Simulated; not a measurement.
**Nudged elastic band, with input and output: WH$_{3}$Cl$_{4}$F (part 1 of 2)**

The run: nudged elastic band of WH$_{3}$Cl$_{4}$F. Method and program: RKS PBE/def2-SVP.

The run did not end well. It belongs to a series of runs on one base structure; here: band between the two ends.

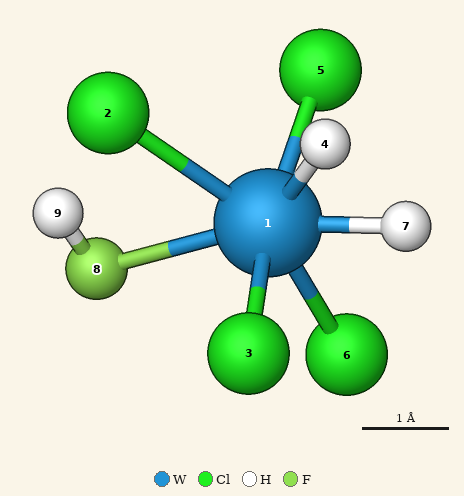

**Figure 1.** The starting structure (ball-and-stick view, seen at a tilt; atoms are numbered from 1 in the order of the input). Sticks mark near contacts.

### What the run reported

| quantity | value |
| --- | --- |
| outcome | not converged |
| barrier, forward (band not converged) | 0.999 eV |
| barrier, backward | 0.580 eV |
| hardware | 4 threads of INTEL XEON PLATINUM @ 2.10GHz (Emerald Rapids), 24 GiB of memory available, shared host |
| wall time | 6.5 min (CPU time 24 min) |
| peak memory | 0.25 GiB |

The run did not converge: “NEB band did not converge after 60 iterations: max|band force component| = 2.72e-1 eV/Å (threshold 5.0e-2); raise `neb.max_iterations` in a new run, which can start from the last band evaluated (`neb.initial_path`, with `crystal.atoms` and `neb.final_atoms` set to its first and last images), add images, or start from endpoints closer to local minima …” Its last values are not results.

### The input
```yaml
crystal:
  periodic: [false, false, false]
  atoms:
    - { symbol: W, position_ang: [0.171499, -0.303532, 0.105863] }
    - { symbol: Cl, position_ang: [0.570602, 0.668897, 2.320899] }
    - { symbol: Cl, position_ang: [2.217718, 0.422672, -0.587942] }
    - { symbol: H, position_ang: [-0.220483, 1.321306, -0.058459] }
    - { symbol: Cl, position_ang: [-2.050251, -0.479862, 0.581922] }
    - { symbol: Cl, position_ang: [0.129649, -2.099048, -1.394058] }
    - { symbol: H, position_ang: [-0.359471, 0.391177, -1.319199] }
    - { symbol: F, position_ang: [0.978667, -1.933488, 1.608622] }
    - { symbol: H, position_ang: [1.00827, -1.222821, 2.296254] }
basis:
  gaussian: { orbitals: def2-SVP }
hamiltonian:
  xc: pbe
neb:
  order_check: false
  images: 5
  f_tol: 0.05
  max_iterations: 60
  optimiser: lbfgs
  climbing: true
  final_atoms:
    - { symbol: W, position_ang: [0.27243035, -0.31196617, -0.21466579] }
    - { symbol: Cl, position_ang: [-0.17811082, -0.66047807, 3.05765079] }
    - { symbol: Cl, position_ang: [1.82002424, 1.0962088, -1.20560167] }
    - { symbol: H, position_ang: [0.26573749, 1.05823406, 0.77924042] }
    - { symbol: Cl, position_ang: [-1.87813946, 0.50930771, -0.2793906] }
    - { symbol: Cl, position_ang: [-0.6087232, -2.4620921, -0.16904379] }
    - { symbol: H, position_ang: [-0.04626588, -0.32105303, -1.86932305] }
    - { symbol: F, position_ang: [1.78234891, -1.04786922, 0.68009142] }
    - { symbol: H, position_ang: [1.01689836, -1.09499099, 2.77494428] }
  initial_path:
    images:
      - { positions_ang: [[0.171499, -0.303532, 0.105863], [0.570602, 0.668897, 2.320899], [2.217718, 0.422672, -0.587942], [-0.220483, 1.321306, -0.058459], [-2.050251, -0.479862, 0.581922], [0.129649, -2.099048, -1.394058], [-0.359471, 0.391177, -1.319199], [0.978667, -1.933488, 1.608622], [1.00827, -1.222821, 2.296254]] }
      - { positions_ang: [[0.09307221, -0.20465498, 0.08572441], [0.46203108, 0.41769899, 2.46956386], [2.24737533, 0.33002307, -0.46498828], [-0.20257446, 1.45051711, -0.00358052], [-2.17825157, -0.37275037, 0.49127309], [0.11286847, -2.19640563, -0.94235138], [-0.32549579, 0.27476285, -1.43376799], [1.15166861, -1.75887164, 1.24267045], [1.08550612, -1.17501839, 2.10935835]] }
      - { positions_ang: [[0.01464543, -0.10577797, 0.06558582], [0.35346016, 0.16650098, 2.61822871], [2.27703266, 0.23737414, -0.34203455], [-0.18466592, 1.57972822, 0.05129796], [-2.30625214, -0.26563875, 0.40062418], [0.09608794, -2.29376326, -0.49064477], [-0.29152059, 0.15834869, -1.54833697], [1.32467021, -1.58425527, 0.87671891], [1.16274223, -1.12721578, 1.92246271]] }
      - { positions_ang: [[-0.06378136, -0.00690095, 0.04544722], [0.24488924, -0.08469703, 2.76689357], [2.30668999, 0.14472521, -0.21908083], [-0.16675738, 1.70893934, 0.10617644], [-2.4342527, -0.15852712, 0.30997527], [0.07930742, -2.39112089, -0.03893815], [-0.25754538, 0.04193454, -1.66290596], [1.49767182, -1.40963891, 0.51076736], [1.23997835, -1.07941317, 1.73556706]] }
      - { positions_ang: [[0.04828921, -0.10858936, -0.04125711], [0.10388922, -0.27662405, 2.86381264], [2.14446808, 0.46188641, -0.54792111], [-0.02259242, 1.49203758, 0.3305311], [-2.24888162, 0.06408449, 0.11351998], [-0.15003612, -2.41477796, -0.0823067], [-0.18711888, -0.07906132, -1.73171166], [1.59256418, -1.28904901, 0.56720871], [1.16561835, -1.08460578, 2.08202613]] }
      - { positions_ang: [[0.16035978, -0.21027777, -0.12796145], [-0.0371108, -0.46855106, 2.96073171], [1.98224616, 0.77904761, -0.87676139], [0.12157253, 1.27513582, 0.55488576], [-2.06351054, 0.2866961, -0.08293531], [-0.37937966, -2.43843503, -0.12567525], [-0.11669238, -0.20005717, -1.80051736], [1.68745655, -1.16845912, 0.62365007], [1.09125836, -1.08979839, 2.42848521]] }
      - { positions_ang: [[0.27243035, -0.31196617, -0.21466579], [-0.17811082, -0.66047807, 3.05765079], [1.82002424, 1.0962088, -1.20560167], [0.26573749, 1.05823406, 0.77924042], [-1.87813946, 0.50930771, -0.2793906], [-0.6087232, -2.4620921, -0.16904379], [-0.04626588, -0.32105303, -1.86932305], [1.78234891, -1.04786922, 0.68009142], [1.01689836, -1.09499099, 2.77494428]] }
```

Launched with:
```bash
dft run input.yaml --threads 4 --pin off --max-ram 5120MiB --backend cpu --events-out ev --progress --plain --runs-dir out
```

### Log
```
Engine: dft, x86_64-unknown-linux-gnu
Functional definition: PBE
  parameter kappa = 0.804
  parameter beta = 0.06672455060314922
  exchange = pbe_x(kappa = kappa, mu = beta*pi^2/3)
  correlation = pbe_c(beta = beta)
1409 factors; their error is unknown
mean field evaluation 1: about -54644.2230 eV, gradient 3.5e1 eV
mean field evaluation 2: about -54596.7536 eV, gradient 1.4e2 eV
mean field evaluation 4: about -54646.3831 eV, gradient 1.4e1 eV
mean field evaluation 8: about -54646.8336 eV, gradient 2.5e-1 eV
mean field evaluation 16: about -54646.7484 eV, gradient 1.8e-3 eV
mean field -54646.74843247 eV, -2008.2309639969 hartree, gradient 4.8e-5 eV, S^2 0.000000; 0 other end points of the search recorded, 0 dependent functions left out
the calculation of the forces begins
reference -54646.74850441 eV, -2008.2309666405 hartree; 47, 47 occupied and 86, 86 virtual orbitals, 1409 factors
1409 factors; their error is unknown
mean field evaluation 32: about -54646.3295 eV, gradient 4.9e-2 eV
mean field -54646.32951159 eV, -2008.2155689383 hartree, gradient 1.7e-5 eV, S^2 0.000000; 0 other end points of the search recorded, 0 dependent functions left out
[... from here on the field's lines of each further geometry are left out, up to the last ...]
NEB iter   1: max|band force component| = 7.506e0 eV/Å  barrier→ = 9.1841 eV  barrier← = 8.7651 eV  Δτ_max = 0.1374 Å  (503 SCF iters)
NEB iter   2: max|band force component| = 5.584e0 eV/Å  barrier→ = 6.4554 eV  barrier← = 6.0365 eV  Δτ_max = 0.2000 Å  (221 SCF iters)
NEB iter   3: max|band force component| = 2.861e0 eV/Å  barrier→ = 3.9529 eV  barrier← = 3.5339 eV  Δτ_max = 0.2000 Å  (212 SCF iters)
NEB iter   4: max|band force component| = 2.102e0 eV/Å  barrier→ = 2.4874 eV  barrier← = 2.0684 eV  Δτ_max = 0.2000 Å  (205 SCF iters)
NEB iter   5: max|band force component| = 1.874e0 eV/Å  barrier→ = 1.6835 eV  barrier← = 1.2646 eV  Δτ_max = 0.1891 Å  (207 SCF iters)
NEB iter   6: max|band force component| = 1.328e0 eV/Å  barrier→ = 1.4818 eV  barrier← = 1.0628 eV  Δτ_max = 0.1001 Å  (196 SCF iters)
NEB iter   7: max|band force component| = 1.571e0 eV/Å  barrier→ = 1.3646 eV  barrier← = 0.9457 eV  Δτ_max = 0.0243 Å  (193 SCF iters)
NEB iter   8: max|band force component| = 7.888e-1 eV/Å  barrier→ = 1.3492 eV  barrier← = 0.9303 eV  Δτ_max = 0.0272 Å  (172 SCF iters)
NEB iter   9: max|band force component| = 5.480e-1 eV/Å  barrier→ = 1.3259 eV  barrier← = 0.9069 eV  Δτ_max = 0.0527 Å  (169 SCF iters)
NEB iter  10: max|band force component| = 7.653e-1 eV/Å  barrier→ = 1.2827 eV  barrier← = 0.8637 eV  Δτ_max = 0.0152 Å  (168 SCF iters)
NEB iter  11: max|band force component| = 4.774e-1 eV/Å  barrier→ = 1.2755 eV  barrier← = 0.8566 eV  CI = image 4  Δτ_max = 0.0069 Å  (172 SCF iters)
NEB iter  12: max|band force component| = 4.720e-1 eV/Å  barrier→ = 1.2764 eV  barrier← = 0.8575 eV  CI = image 4  Δτ_max = 0.0726 Å  (172 SCF iters)
NEB iter  13: max|band force component| = 5.254e-1 eV/Å  barrier→ = 1.2907 eV  barrier← = 0.8718 eV  CI = image 4  Δτ_max = 0.0114 Å  (181 SCF iters)
NEB iter  14: max|band force component| = 3.728e-1 eV/Å  barrier→ = 1.2892 eV  barrier← = 0.8703 eV  CI = image 4  Δτ_max = 0.0266 Å  (176 SCF iters)
NEB iter  15: max|band force component| = 3.422e-1 eV/Å  barrier→ = 1.2869 eV  barrier← = 0.8680 eV  CI = image 4  Δτ_max = 0.0503 Å  (172 SCF iters)
NEB iter  16: max|band force component| = 4.648e-1 eV/Å  barrier→ = 1.2771 eV  barrier← = 0.8582 eV  CI = image 4  Δτ_max = 0.0085 Å  (172 SCF iters)
NEB iter  17: max|band force component| = 3.007e-1 eV/Å  barrier→ = 1.2745 eV  barrier← = 0.8556 eV  CI = image 4  Δτ_max = 0.0166 Å  (175 SCF iters)
NEB iter  18: max|band force component| = 2.955e-1 eV/Å  barrier→ = 1.2675 eV  barrier← = 0.8486 eV  CI = image 4  Δτ_max = 0.0273 Å  (172 SCF iters)
NEB iter  19: max|band force component| = 4.415e-1 eV/Å  barrier→ = 1.2549 eV  barrier← = 0.8360 eV  CI = image 4  Δτ_max = 0.0086 Å  (169 SCF iters)
NEB iter  20: max|band force component| = 2.752e-1 eV/Å  barrier→ = 1.2518 eV  barrier← = 0.8329 eV  CI = image 4  Δτ_max = 0.0104 Å  (174 SCF iters)
NEB iter  21: max|band force component| = 2.664e-1 eV/Å  barrier→ = 1.2452 eV  barrier← = 0.8263 eV  CI = image 4  Δτ_max = 0.0257 Å  (172 SCF iters)
NEB iter  22: max|band force component| = 3.515e-1 eV/Å  barrier→ = 1.2298 eV  barrier← = 0.8109 eV  CI = image 4  Δτ_max = 0.0075 Å  (169 SCF iters)
NEB iter  23: max|band force component| = 2.559e-1 eV/Å  barrier→ = 1.2265 eV  barrier← = 0.8076 eV  CI = image 4  Δτ_max = 0.0180 Å  (176 SCF iters)
NEB iter  24: max|band force component| = 2.641e-1 eV/Å  barrier→ = 1.2163 eV  barrier← = 0.7974 eV  CI = image 4  Δτ_max = 0.0038 Å  (172 SCF iters)
NEB iter  25: max|band force component| = 2.595e-1 eV/Å  barrier→ = 1.2134 eV  barrier← = 0.7945 eV  CI = image 4  Δτ_max = 0.0204 Å  (162 SCF iters)
NEB iter  26: max|band force component| = 2.951e-1 eV/Å  barrier→ = 1.1989 eV  barrier← = 0.7799 eV  CI = image 4  Δτ_max = 0.0056 Å  (170 SCF iters)
NEB iter  27: max|band force component| = 2.422e-1 eV/Å  barrier→ = 1.1959 eV  barrier← = 0.7769 eV  CI = image 4  Δτ_max = 0.0169 Å  (175 SCF iters)
NEB iter  28: max|band force component| = 3.074e-1 eV/Å  barrier→ = 1.1838 eV  barrier← = 0.7649 eV  CI = image 4  Δτ_max = 0.0053 Å  (170 SCF iters)
NEB iter  29: max|band force component| = 2.458e-1 eV/Å  barrier→ = 1.1809 eV  barrier← = 0.7620 eV  CI = image 4  Δτ_max = 0.0134 Å  (175 SCF iters)
NEB iter  30: max|band force component| = 2.856e-1 eV/Å  barrier→ = 1.1709 eV  barrier← = 0.7520 eV  CI = image 4  Δτ_max = 0.0053 Å  (172 SCF iters)
NEB iter  31: max|band force component| = 2.319e-1 eV/Å  barrier→ = 1.1681 eV  barrier← = 0.7492 eV  CI = image 4  Δτ_max = 0.0153 Å  (175 SCF iters)
NEB iter  32: max|band force component| = 4.104e-1 eV/Å  barrier→ = 1.1557 eV  barrier← = 0.7368 eV  CI = image 4  Δτ_max = 0.0071 Å  (172 SCF iters)
NEB iter  33: max|band force component| = 2.313e-1 eV/Å  barrier→ = 1.1529 eV  barrier← = 0.7340 eV  CI = image 4  Δτ_max = 0.0090 Å  (173 SCF iters)
NEB iter  34: max|band force component| = 2.494e-1 eV/Å  barrier→ = 1.1462 eV  barrier← = 0.7273 eV  CI = image 4  Δτ_max = 0.0048 Å  (171 SCF iters)
NEB iter  35: max|band force component| = 2.217e-1 eV/Å  barrier→ = 1.1436 eV  barrier← = 0.7247 eV  CI = image 4  Δτ_max = 0.0179 Å  (161 SCF iters)
NEB iter  36: max|band force component| = 5.064e-1 eV/Å  barrier→ = 1.1294 eV  barrier← = 0.7105 eV  CI = image 4  Δτ_max = 0.0089 Å  (171 SCF iters)
NEB iter  37: max|band force component| = 2.241e-1 eV/Å  barrier→ = 1.1269 eV  barrier← = 0.7080 eV  CI = image 4  Δτ_max = 0.0066 Å  (173 SCF iters)
NEB iter  38: max|band force component| = 2.189e-1 eV/Å  barrier→ = 1.1220 eV  barrier← = 0.7031 eV  CI = image 4  Δτ_max = 0.0401 Å  (173 SCF iters)
NEB iter  39: max|band force component| = 7.312e-1 eV/Å  barrier→ = 1.0934 eV  barrier← = 0.6744 eV  CI = image 4  Δτ_max = 0.0140 Å  (170 SCF iters)
NEB iter  40: max|band force component| = 2.097e-1 eV/Å  barrier→ = 1.0908 eV  barrier← = 0.6719 eV  CI = image 4  Δτ_max = 0.0080 Å  (175 SCF iters)
NEB iter  41: max|band force component| = 2.173e-1 eV/Å  barrier→ = 1.0862 eV  barrier← = 0.6673 eV  CI = image 4  Δτ_max = 0.0035 Å  (173 SCF iters)
NEB iter  42: max|band force component| = 2.143e-1 eV/Å  barrier→ = 1.0840 eV  barrier← = 0.6651 eV  CI = image 4  Δτ_max = 0.0265 Å  (162 SCF iters)
NEB iter  43: max|band force component| = 5.089e-1 eV/Å  barrier→ = 1.0665 eV  barrier← = 0.6476 eV  CI = image 4  Δτ_max = 0.0100 Å  (173 SCF iters)
NEB iter  44: max|band force component| = 2.029e-1 eV/Å  barrier→ = 1.0645 eV  barrier← = 0.6455 eV  CI = image 4  Δτ_max = 0.0085 Å  (174 SCF iters)
NEB iter  45: max|band force component| = 2.378e-1 eV/Å  barrier→ = 1.0594 eV  barrier← = 0.6405 eV  CI = image 4  Δτ_max = 0.0045 Å  (173 SCF iters)
NEB iter  46: max|band force component| = 2.040e-1 eV/Å  barrier→ = 1.0575 eV  barrier← = 0.6386 eV  CI = image 4  Δτ_max = 0.0194 Å  (160 SCF iters)
NEB iter  47: max|band force component| = 4.045e-1 eV/Å  barrier→ = 1.0471 eV  barrier← = 0.6281 eV  CI = image 4  Δτ_max = 0.0081 Å  (173 SCF iters)
NEB iter  48: max|band force component| = 1.956e-1 eV/Å  barrier→ = 1.0452 eV  barrier← = 0.6263 eV  CI = image 4  Δτ_max = 0.0121 Å  (174 SCF iters)
NEB iter  49: max|band force component| = 2.934e-1 eV/Å  barrier→ = 1.0395 eV  barrier← = 0.6206 eV  CI = image 4  Δτ_max = 0.0055 Å  (173 SCF iters)
NEB iter  50: max|band force component| = 1.955e-1 eV/Å  barrier→ = 1.0378 eV  barrier← = 0.6188 eV  CI = image 4  Δτ_max = 0.0171 Å  (160 SCF iters)
NEB iter  51: max|band force component| = 3.549e-1 eV/Å  barrier→ = 1.0305 eV  barrier← = 0.6116 eV  CI = image 4  Δτ_max = 0.0071 Å  (172 SCF iters)
NEB iter  52: max|band force component| = 2.086e-1 eV/Å  barrier→ = 1.0288 eV  barrier← = 0.6099 eV  CI = image 4  Δτ_max = 0.0172 Å  (173 SCF iters)
NEB iter  53: max|band force component| = 3.467e-1 eV/Å  barrier→ = 1.0222 eV  barrier← = 0.6033 eV  CI = image 4  Δτ_max = 0.0066 Å  (173 SCF iters)
NEB iter  54: max|band force component| = 2.283e-1 eV/Å  barrier→ = 1.0207 eV  barrier← = 0.6018 eV  CI = image 4  Δτ_max = 0.0162 Å  (174 SCF iters)
NEB iter  55: max|band force component| = 3.351e-1 eV/Å  barrier→ = 1.0151 eV  barrier← = 0.5962 eV  CI = image 4  Δτ_max = 0.0064 Å  (172 SCF iters)
NEB iter  56: max|band force component| = 2.436e-1 eV/Å  barrier→ = 1.0137 eV  barrier← = 0.5948 eV  CI = image 4  Δτ_max = 0.0235 Å  (174 SCF iters)
NEB iter  57: max|band force component| = 3.827e-1 eV/Å  barrier→ = 1.0062 eV  barrier← = 0.5873 eV  CI = image 4  Δτ_max = 0.0076 Å  (171 SCF iters)
NEB iter  58: max|band force component| = 2.628e-1 eV/Å  barrier→ = 1.0049 eV  barrier← = 0.5860 eV  CI = image 4  Δτ_max = 0.0158 Å  (172 SCF iters)
```
